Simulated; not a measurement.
# Ta2CF2 monolayer: following an unstable mode

Which phase does Ta2CF2 monolayer fall into along its unstable mode, and how much energy does it gain?

Main program and level: unnamed code; DFT PBEsol, scalar-relativistic, plane waves, PAW.

## 1. Starting point

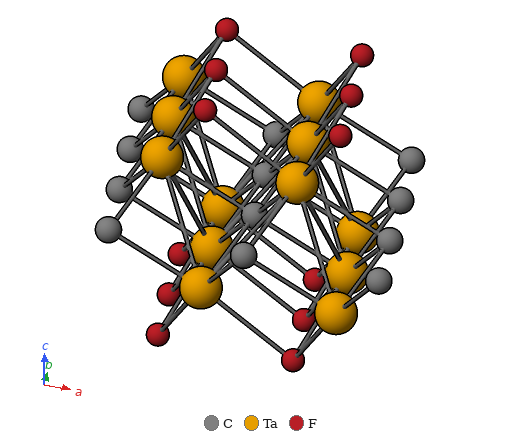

Start, viewed slightly off an axis; carbon grey, tantalum orange, fluorine red. 2×3×1 cells are drawn. Some periodic images of atoms are drawn too.

The cell holds 5 atoms: 1 C, 2 Ta and 2 F. Its edges and angles: a = 3.166 Å, b = 3.166 Å, c = 33.200 Å, α = 90.0°, β = 90.0°, γ = 120.0°. Vacuum lies along c.

## 2. Response at finite wavevector

The cell comes from relaxations at this level that are not shown. Stability and thermal properties need the whole zone. Linear response on a 4×4×1 q mesh gives force constants as far as a supercell of that size would.

Contents of input.yaml:

```yaml
crystal:
  lattice:
    - [3.1663041994, 0.0, 0.0]
    - [-1.5831520997, 2.7420998728, 0.0]
    - [0.0, 0.0, 33.2]
  atoms:
    - { symbol: C, position: [0.0, 0.0, 0.3012048193] }
    - { symbol: Ta, position: [0.3333333333, 0.6666666667, 0.3340003458] }
    - { symbol: Ta, position: [0.6666666667, 0.3333333333, 0.2684092927] }
    - { symbol: F, position: [0.6666666667, 0.3333333333, 0.3757248738] }
    - { symbol: F, position: [0.3333333333, 0.6666666667, 0.2266847648] }
  periodic: [true, true, false]
kpoints:
  mp_grid: { grid: [20, 20, 1] }
hamiltonian:
  xc: pbesol
scf:
  occupations: { method: methfessel_paxton, width: 0.15 }
output:
  eigenvalues: true
phonons:
  method: dfpt
  qmesh: [4, 4, 1]
  temperatures: { t_max: 1000, t_step: 50 }
  qpath:
    path:
      - [0.0, 0.0, 0.0]
      - [0.5, 0.0, 0.0]
      - [0.33333333, 0.33333333, 0.0]
      - [0.0, 0.0, 0.0]
    npoints: 10
```

Command:

```sh
$ dft run input.yaml --threads 8 --pin off --max-ram 14336MiB --backend cpu --events-out ev --progress --plain --runs-dir out
```

Numbers of over 12 decimals in the logs are rounded to 6 here.

The program printed:

```text
Warning: crystal.symmetry: narrowed to the stabiliser of the run's FFT grids — unitary ops 12 → 6. A phonons.method: dfpt run fills in the rows of the dynamical matrix that it does not solve by its symmetry operations, which is exact only for operations that map its FFT grids onto themselves: filled in by any other, the frequencies could depend on the order in which like atoms are typed, or, by more than the grids' own error, on where the crystal sits among the grids' points. Excluded: 6 operations. The run can therefore solve more perturbations, solve them on more k-points, or both, and cost more. [rest of the remark cut]
Engine: dft, aarch64-unknown-linux-gnu
Pseudopotentials: kind: paw
Pseudopotential: C, paw, valence charge 4, recommended cutoff 420 eV (normal), C.paw
Pseudopotential: Ta, paw, valence charge 13, recommended cutoff 420 eV (normal), Ta.paw
Pseudopotential: F, paw, valence charge 7, recommended cutoff 420 eV (normal), F.paw
Functional definition: PBEsol
  exchange = pbesol_x
  correlation = pbesol_c
Crystal: 5 atoms, lattice volume = 288.253 Å³
Basis set: ecut = 420 eV, 5583 PW (Γ), exchange–correlation on 48×48×450 points (8 copies of the dense FFT grid, shifted against one another)
Bands: 27, of which v1, the nominal top of the filled ones, is band 22 counted from 1 (21 counted from 0)
Symmetry: 12 space group operations
k-points: 44 of 400 (irreducible under 6 space group operations, time reversal used)
Non-local potential: C, projectors of the file, l = 0: 2, l = 1: 2, l = 2: 1
Non-local potential: Ta, projectors of the file, l = 0: 3, l = 1: 2, l = 2: 2, l = 3: 1
Non-local potential: F, projectors of the file, l = 0: 2, l = 1: 2, l = 2: 1
PAW form: soft (Blöchl's): semilocal exchange-correlation on the pseudo side does not see the compensation charge
PAW frozen core: C, regenerated for the run's functional, and the local potential with it (the file was generated under x = pbe(κ = 0.804, μ = 0.219515), c = pbe(β = 0.066725))
PAW frozen core: Ta, regenerated for the run's functional, and the local potential with it (the file was generated under x = pbe(κ = 0.804, μ = 0.219515), c = pbe(β = 0.066725))
PAW frozen core: F, regenerated for the run's functional, and the local potential with it (the file was generated under x = pbe(κ = 0.804, μ = 0.219515), c = pbe(β = 0.066725))
PAW one-centre angular grid: C, 110 points (default); XC on 64 Gauss nodes
PAW one-centre angular grid: Ta, 590 points (default); XC on 64 Gauss nodes
PAW one-centre angular grid: F, 110 points (default); XC on 64 Gauss nodes
Initial density: superposition of atomic densities (neutral atoms: chi_scale 0, normalization atom), corrected by the library's trained network
Initial wavefunctions: pseudopotential atomic-orbital guess
Functional: x = pbesol(κ = 0.804, μ = 0.123457), c = pbesol(β = 0.046)
SCF iter   1: F=—  HF=-21463.063256 eV  |F-HF|=—  |Δ(HF+E_count)|=         —  Δρ=7.91e-3  dr2=2.54e-1  ethr=1.77e-3  ⟨swp⟩=10.7  Hψ=8840  notcnv=0
preconditioner: auto → LDOS  [metal: Δε(μ)=0.084 eV  Ē_g=8.533 eV  σ=0.150 eV  W_gap=0.44  n_scr=20 (ndim 8)  ℏωp=10.7 eV  f_vac=0.773  D(μ)=0.86/eV (n_scr^D=6)  β→1.0]
SCF iter   2: F=—  HF=-21463.044543 eV  |F-HF|=—  |Δ(HF+E_count)|=   1.87e-2  S|Δr|=    0.00e0  Δρ=8.16e-3  dr2=1.65e-1  ethr=5.78e-4  ⟨swp⟩=4.0  Hψ=2970  notcnv=0  defer=23
SCF iter   3: F=—  HF=-21463.003943 eV  |F-HF|=—  |Δ(HF+E_count)|=   4.06e-2  S|Δr|=    0.00e0  Δρ=1.36e-3  dr2=3.24e-3  ethr=3.75e-4  ⟨swp⟩=2.6  Hψ=2236  notcnv=0  defer=22
SCF iter   4: F=—  HF=-21463.002757 eV  |F-HF|=—  |Δ(HF+E_count)|=   1.19e-3  S|Δr|=    0.00e0  Δρ=3.15e-4  dr2=2.89e-4  ethr=7.37e-6  ⟨swp⟩=4.2  Hψ=3299  notcnv=0  defer=22
SCF iter   5: F=—  HF=-21463.002737 eV  |F-HF|=—  |Δ(HF+E_count)|=   1.96e-5  S|Δr|=    0.00e0  Δρ=1.02e-4  dr2=2.15e-5  ethr=6.56e-7  ⟨swp⟩=3.5  Hψ=2657  notcnv=0  defer=22
SCF iter   6: F=—  HF=-21463.002744 eV  |F-HF|=—  |Δ(HF+E_count)|=   6.70e-6  S|Δr|=    0.00e0  Δρ=2.83e-5  dr2=1.63e-6  ethr=4.88e-8  ⟨swp⟩=3.1  Hψ=2381  notcnv=0  defer=22
SCF iter   7: F=—  HF=-21463.002573 eV  |F-HF|=—  |Δ(HF+E_count)|=   1.71e-4  S|Δr|=    0.00e0  Δρ=6.33e-6  dr2=6.97e-8  ethr=3.70e-9  ⟨swp⟩=3.7  Hψ=2678  notcnv=0  defer=22
SCF iter   8: F=—  HF=-21463.002573 eV  |F-HF|=—  |Δ(HF+E_count)|=   1.84e-7  S|Δr|=    0.00e0  Δρ=1.31e-6  dr2=4.52e-9  ethr=1.58e-10  ⟨swp⟩=3.3  Hψ=2682  notcnv=0  defer=22
SCF iter   9: F=—  HF=-21463.002573 eV  |F-HF|=—  |Δ(HF+E_count)|=   2.06e-8  S|Δr|=    0.00e0  Δρ=2.32e-7  dr2=2.12e-10  ethr=1.03e-11  ⟨swp⟩=3.8  Hψ=2889  notcnv=0  defer=22
SCF iter  10: F=-21463.002573 eV  HF=-21463.002573 eV  |F-HF|=1.60e-10  |Δ(HF+E_count)|=  1.93e-10  S|Δr|=    0.00e0  Δρ=4.14e-8  dr2=4.79e-12  ethr=1.00e-12  ⟨swp⟩=17.1  Hψ=12015  notcnv=0
SCF 1 converged in 10 iterations: F = -21463.002573 eV  dr2 = 4.79e-12
  greatest PAW one-centre occupation: 1.000 electrons in one spin orbital (limit 2), on the Ta atom at site 2 (counted from 0), in its partial waves of l = 0
phonons: the bands overlap, so this run is a metal and interpolates without the dipole-dipole term. If the crystal is really an insulator or semiconductor, its LO-TO splitting is missing
NSCF: frozen V_eff on 44 k-points
WARN: eigensolver did not converge (k=6): 1 band(s) unlocked after 2 eigensolves, warm-restarted (20 sweeps on the last) at ethr=1.41e-12 eV (storage-precision floor; scheduled 1.00e-12 eV) (lowest unlocked band 26, counted from 0; max residual 9.79e-6 eV among the unlocked bands, 9.79e-6 eV over every band; other slots of this pass that fall short are told together in one closing line; warning suppressed until the next SCF loop or pass starts)
WARN: eigensolver did not converge in 6 slots of this pass, the one above among them; of largest residual over every band (k=27): 1 band(s) unlocked (lowest unlocked band 26, counted from 0; max residual 6.14e-5 eV among the unlocked bands, 6.14e-5 eV over every band); of lowest unlocked band (k=6): band 26
NSCF: frozen V_eff on 111 k-points
DFPT response loops at q = (0, 0, 0) (fractional): preconditioner auto → none (partly filled bands, converged f_vac=0.777); β = 0.50; Broyden in place of MSR1
NSCF: frozen V_eff on 420 k-points
DFPT response loops at q = (0, 0.25, 0) (fractional): mixed as the last ones told, above
NSCF: frozen V_eff on 222 k-points
DFPT response loops at q = (0, -0.5, 0) (fractional): mixed as the last ones told, above
NSCF: frozen V_eff on 800 k-points
DFPT response loops at q = (0.25, 0.25, 0) (fractional): mixed as the last ones told, above
SCF converged after 10 iterations
Stability not checked: this state was not tested for a lower state beside it, because cold or Methfessel-Paxton smearing, or corrected tetrahedra, fill the levels in a way that the test cannot read (fill_not_monotonic; see scf.lower_state_search)
Free energy (F): -21463.002573 eV
Harris-Foulkes:  -21463.002573 eV  (|F-HF|=1.60e-10)
Internal energy: -21463.003816 eV  (E = F + TS)
E sigma→0 (E₀):  -21463.002884 eV
Entropy (-TS):   0.001243 eV (0.249 meV/atom)
Fermi energy:    -3.685776 eV
--- Per-component energies (eV) ---
  E_band       = -1138.001072
  E_kinetic    = 1240.147229
  E_local      = -130566.107898  (includes V_loc(G=0)·N_el)
  E_nonlocal   = 210.537140
  E_hartree    = 64509.767507
  E_xc         = -640.858858
  E_vxc        = -672.248928  (∫ρ·V_xc dr)
  E_paw        = -17028.467148  (= ΣΔE_a)
  E_vpaw       = -369.868162  (= ΣTr[D̂ρ^β])
  E_aug_tail   = 0.004339  (compensation charges beyond the density's cutoff)
  E_ewald      = 60811.440593
  E_core_change = 0.533279  (= ΣΔE_core)
  E_smearing   = 0.001243  (= −TS)
  E_closure    = -0.000000  (closes the sum)
  Σ components = -21463.002573   (vs F -21463.002573, Δ=0.00e0)
--- Band table (eV; the first three rows and the last of 44) ---
  k-point 0: bands = [... 18 lower, -8.9212, -8.9212, -5.4995, -5.4995, -4.3495, -3.1771, -2.3662, -2.3662, ... 1 higher]
  k-point 1: bands = [... 18 lower, -9.0084, -8.9350, -5.5956, -5.4386, -4.3349, -3.0421, -2.4746, -2.3697, ... 1 higher]
  k-point 2: bands = [... 18 lower, -9.2264, -8.9679, -5.8398, -5.2601, -4.2959, -2.8260, -2.5705, -2.4425, ... 1 higher]
  k-point 43: bands = [... 18 lower, -9.8955, -8.8504, -5.1004, -4.4607, -4.0488, -1.7234, -1.6397, -1.4163, ... 1 higher]
--- Phonons (Γ-DFPT): 10 representative perturbations + reference (Σ response iterations 46) ---
  ASR residual: 5.097e-5 → 0.000e0 eV/Å²; symmetrization residual: 5.414e-6 eV/Å²
  The last average, over the group as it would stand without the narrowing to the FFT grids, took up to 4.507e-6 eV/Å² of the zone centre's force constants
  ASR residual per site (eV/Å²): 1.67e-5 5.10e-5 4.21e-5 1.99e-5 1.95e-5
  Γ frequencies (cm⁻¹): 0.00 0.00 0.00 153.41 153.41 181.37 181.37 200.62 200.62 207.83 390.94 423.44 585.74 791.33 791.33
--- Phonons (arbitrary-q DFPT): 4 irreducible q on the 4×4×1 mesh ---
  q = [0.0000, 0.0000, 0.0000] (star 1, of the zone-centre solve; hermiticity 3.47e-7, symmetrization 2.47e-14, taken by the last average 1.44e-7): -0.00 -0.00 0.00 153.41 153.41 181.37 181.37 200.62 200.62 207.83 390.94 423.44 585.74 791.33 791.33
  q = [0.0000, 0.2500, 0.0000] (star 6, 15 solved perturbations on 210 of 400 k-point pairs; hermiticity 3.82e-7, symmetrization 4.03e-11, taken by the last average 1.67e-7): 38.30 65.85 89.94 127.75 140.86 180.64 195.85 197.62 199.50 216.30 353.14 361.86 603.30 784.48 790.71
  q = [0.0000, -0.5000, 0.0000] (star 3, 15 solved perturbations on 111 of 400 k-point pairs; hermiticity 4.72e-7, symmetrization 3.02e-11, taken by the last average 1.71e-7): -82.04 81.74 136.28 142.05 149.25 183.84 193.40 196.89 200.99 218.65 317.11 346.22 624.76 770.49 786.66
  q = [0.2500, 0.2500, 0.0000] (star 6, 10 solved perturbations in 3050 linear systems a pass and spin channel, the states on 400 of 400 k-point pairs; hermiticity 4.73e-7, symmetrization 3.71e-11, taken by the last average 1.67e-7): -73.61 73.77 125.84 137.26 149.95 181.35 184.20 201.66 202.35 212.42 331.92 334.91 622.87 773.77 786.92
  sum rule: each row above includes the acoustic sum rule's correction from the zone centre's row sums; it moved no ω² by more than (0.62 cm⁻¹)²
  mesh force constants: q→R imaginary residual 6.51e-18; ASR residual 5.097e-5 → 0.000e0 eV/Å²; symmetrization residual 2.842e-14 eV/Å²
  interpolated dispersion: 31 rows × 15 modes
  density of states and harmonic sums: on the 24×24×1 q-mesh, interpolated from the force constants of a 4×4×1 supercell (no non-analytic term)
  largest difference from the sums on the solved wave vectors: F 4.79e-2 eV, S 5.48e-5 and C_V 9.30e-6 eV/K
  zero-point energy: 0.268119 eV/cell   skipped modes (ω ≤ 0): 42, of them read as no rigid motion or as one in doubt: 39 (6.649e-1 modes/cell left out, lowest -82.04 cm⁻¹)   left out of the sums: 4.47e-2 of the cell's modes: C_V's classical limit lies that fraction below 3 k_B per atom; for a crystal, a wire or a layer, F and S can be off by more, and a phonons.interpolated_qmesh denser along its periods is the remedy for the sampling
```

Wall time 19 min (8 threads of Arm Neoverse V2, shared host); peak memory 5.9 GiB; 2.5 h of CPU time.

This step gave:

| Item | Value |
| --- | --- |
| gap on the k-mesh | 0 eV |
| sum-rule residual before enforcement | 5.10e-5 eV/Å² |
| lowest frequency on the path | -82.04 cm⁻¹ |
| point group | -3m |
| highest frequency on the path or at a solved wavevector | 791.8 cm⁻¹ |
| area per atom | 1.736 Å² |
| highest optical mode at the zone centre (no LO-TO term) | 791.3 cm⁻¹ |
| lowest optical zone-centre mode | 153.4 cm⁻¹ |
| lowest mode on the q mesh (acoustic modes at Γ apart) | -82.04 cm⁻¹ |

Frequencies (cm⁻¹) solved at each irreducible wavevector; negative means imaginary. Frequencies by wavevector, by row:

| q in reciprocal lattice units | star | mode 1 | mode 2 | mode 3 | mode 4 | mode 13 | mode 14 | mode 15 |
| --- | --- | --- | --- | --- | --- | --- | --- | --- |
| 0 0 0 | 1 | 0 | 0 | 0 | 153.4 | 585.7 | 791.3 | 791.3 |
| 0 0.25 0 | 6 | 38.3 | 65.8 | 89.9 | 127.8 | 603.3 | 784.5 | 790.7 |
| 0 -0.5 0 | 3 | -82 | 81.7 | 136.3 | 142.1 | 624.8 | 770.5 | 786.7 |
| 0.25 0.25 0 | 6 | -73.6 | 73.8 | 125.8 | 137.3 | 622.9 | 773.8 | 786.9 |

Interpolated from a 4×4×1 q mesh. Phonon branches along the path, in cm⁻¹:

| point | branch 1 | branch 2 | branch 3 | branch 4 | branch 12 | branch 13 | branch 14 | branch 15 |
| --- | --- | --- | --- | --- | --- | --- | --- | --- |
| Γ | 0 | 0 | 0 | 153 | 423 | 586 | 791 | 791 |
| M | -82 | 82 | 136 | 142 | 346 | 625 | 770 | 787 |
| K | -19 | 84 | 84 | 154 | 331 | 628 | 778 | 778 |
| Γ | 0 | 0 | 0 | 153 | 423 | 586 | 791 | 791 |

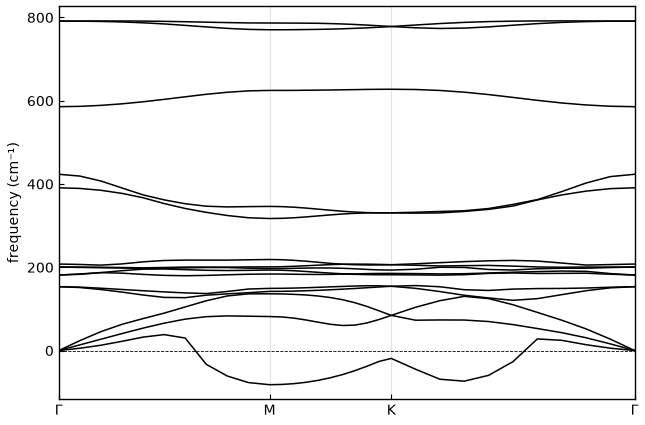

Phonon branches along the path.

Symmetry leaves 4 wavevectors to solve. The lowest mode among them, the acoustic zeros apart, lies at q = (0, -0.5, 0) and is imaginary, 82.0i cm⁻¹, so the energy falls along it.

## 3. The mode frozen in, largest atomic shift 0 Å

The mode followed lies at q = (0, -0.5, 0) with frequency 82.0i cm⁻¹, the softest among the wavevectors solved. At small amplitude the distorted cell has space group no. 11 by a symmetry search on the positions. The undistorted cell that holds it gives the zero of energy on the same k mesh.

System of this step: Ta2CF2 monolayer. The cell holds 10 atoms: 2 C, 4 Ta and 4 F. Its edges and angles: a = 3.166 Å, b = 5.484 Å, c = 33.200 Å, α = 90.0°, β = 90.0°, γ = 90.0°. It derives from Ta2CF2. Vacuum lies along c.

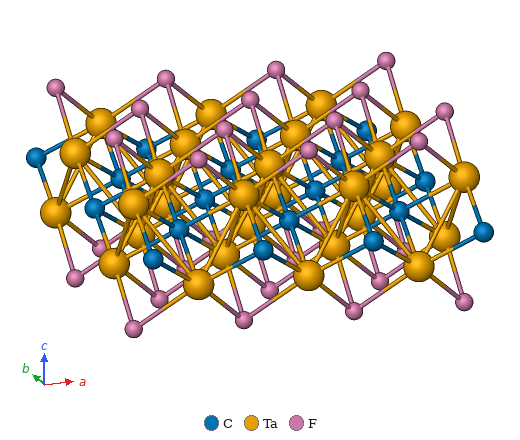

The cell of this step (carbon blue, tantalum orange, fluorine pink). 3×2×1 cells are drawn. Some periodic images of atoms are drawn too.

Contents of input.yaml:

```yaml
crystal:
  lattice:
    - [3.1663041994, 0.0, 0.0]
    - [0.0, 5.4841997456, 0.0]
    - [0.0, 0.0, 33.2]
  atoms:
    - { symbol: C, position: [0.0, 0.0, 0.3012048193] }
    - { symbol: C, position: [0.5, 0.5, 0.3012048193] }
    - { symbol: Ta, position: [0.0, 0.3333333333, 0.3340003458] }
    - { symbol: Ta, position: [0.5, 0.8333333333, 0.3340003458] }
    - { symbol: Ta, position: [0.5, 0.1666666667, 0.2684092927] }
    - { symbol: Ta, position: [1.0, 0.6666666667, 0.2684092927] }
    - { symbol: F, position: [0.5, 0.1666666667, 0.3757248738] }
    - { symbol: F, position: [1.0, 0.6666666667, 0.3757248738] }
    - { symbol: F, position: [0.0, 0.3333333333, 0.2266847648] }
    - { symbol: F, position: [0.5, 0.8333333333, 0.2266847648] }
  periodic: [true, true, false]
kpoints:
  mp_grid: { grid: [12, 8, 1] }
hamiltonian:
  xc: pbesol
scf:
  occupations: { method: methfessel_paxton, width: 0.15 }
output:
  forces: true
  stress: true
  eigenvalues: true
```

The program printed:

```text
[...]
Crystal: 10 atoms, lattice volume = 576.506 Å³
Basis set: ecut = 420 eV, 11255 PW (Γ), exchange–correlation on 48×80×450 points (8 copies of the dense FFT grid, shifted against one another)
Bands: 54, of which v1, the nominal top of the filled ones, is band 44 counted from 1 (43 counted from 0)
Symmetry: 8 space group operations
[...]
k-points: 35 of 96
[...]
k-point 1: bands = [... 40 lower, -7.7738, -5.6448, -5.4031, -4.3254, -2.9750, -2.5464, -2.5196, -2.3743, ... 6 higher]
  k-point 2: bands = [... 40 lower, -7.5749, -5.9941, -5.1284, -4.2691, -3.2020, -2.8736, -2.8339, -2.4993, ... 6 higher]
  k-point 34: bands = [... 40 lower, -7.8430, -7.8430, -2.1774, -2.1774, -1.9906, -1.9906, -1.8705, -1.8705, ... 6 higher]
  ° read free of the cell's end (the report's vacuum.weakly_bound_levels)
[key lines of the parts left out:]
SCF converged after 8 iterations
Free energy (F): -42926.011036 eV
Fermi energy:    -3.688032 eV
P = ½ c Tr σ = -0.0537 N/m
```

Run time: 12 s. Hardware: 8 threads; peak memory 2.2 GiB; 87 s of CPU time.

Numbers from this step:

- energy from the undistorted cell: 0 meV/atom

## 4. The mode frozen in, largest atomic shift 0.14 Å

The atoms are moved along the unstable eigenvector, the largest shift by 0.14 Å, with the cell fixed.

Contents of input.yaml:

```yaml
crystal:
  lattice:
    - [3.1663041994, 0.0, 0.0]
    - [0.0, 5.4841997456, 0.0]
    - [0.0, 0.0, 33.2]
  atoms:
    - { symbol: C, position: [0.0, 0.0043305522, 0.3053605678] }
    - { symbol: C, position: [0.5, 0.4956694478, 0.2970490707] }
    - { symbol: Ta, position: [0.0, 0.3472871605, 0.3336054546] }
    - { symbol: Ta, position: [0.5, 0.8193795062, 0.334395237] }
    - { symbol: Ta, position: [0.5, 0.1527128395, 0.2688041839] }
    - { symbol: Ta, position: [1.0, 0.6806204938, 0.2680144015] }
    - { symbol: F, position: [0.5, 0.1666954446, 0.373556134] }
    - { symbol: F, position: [1.0, 0.6666378887, 0.3778936135] }
    - { symbol: F, position: [0.0, 0.3333045554, 0.2288535045] }
    - { symbol: F, position: [0.5, 0.8333621113, 0.224516025] }
  periodic: [true, true, false]
kpoints:
  mp_grid: { grid: [12, 8, 1] }
hamiltonian:
  xc: pbesol
scf:
  occupations: { method: methfessel_paxton, width: 0.15 }
output:
  forces: true
  stress: true
  eigenvalues: true
  write_density: true
  write_potential: true
  elf: true
  volumetric_format: npy
```

The program printed:

```text
[...]
Crystal: 10 atoms, lattice volume = 576.506 Å³
Basis set: ecut = 420 eV, 11255 PW (Γ), exchange–correlation on 48×80×450 points (8 copies of the dense FFT grid, shifted against one another)
Bands: 54, of which v1, the nominal top of the filled ones, is band 44 counted from 1 (43 counted from 0)
Symmetry: 4 space group operations
[...]
k-points: 35 of 96
[...]
k-point 1: bands = [... 40 lower, -7.8057, -5.6193, -5.4530, -4.4306, -3.0991, -2.9540, -2.5451, -2.5194, ... 6 higher]
  k-point 2: bands = [... 40 lower, -7.6493, -5.9727, -5.2047, -4.4166, -3.5712, -2.9843, -2.7643, -2.5952, ... 6 higher]
  k-point 34: bands = [... 40 lower, -7.7411, -7.7411, -2.5014, -2.5014, -2.1166, -2.1166, -1.9444, -1.9444, ... 6 higher]
  ° read free of the cell's end (the report's vacuum.weakly_bound_levels)
[key lines of the parts left out:]
SCF converged after 8 iterations
Free energy (F): -42926.043599 eV
Fermi energy:    -3.871183 eV
P = ½ c Tr σ = -0.7976 N/m
```

The job ended after 15 s (8 threads; peak memory 2.2 GiB; 2 min of CPU time).

This step gave:

* energy from the undistorted cell: -3.313 meV/atom

The energy, extrapolated to zero smearing, is -3.31 meV/atom against the undistorted cell.

(Continued in part 2 of 2.)

[Logs are printed without paths, hosts, clocks, repeated set-up lines and the standing remarks that a program may print on its own settings, such as how far it seeks lower states.]

[Hosts, paths, dates, database ids (printed as entryN), source tags and the programs' standing remarks are cut or masked in the printed files.]
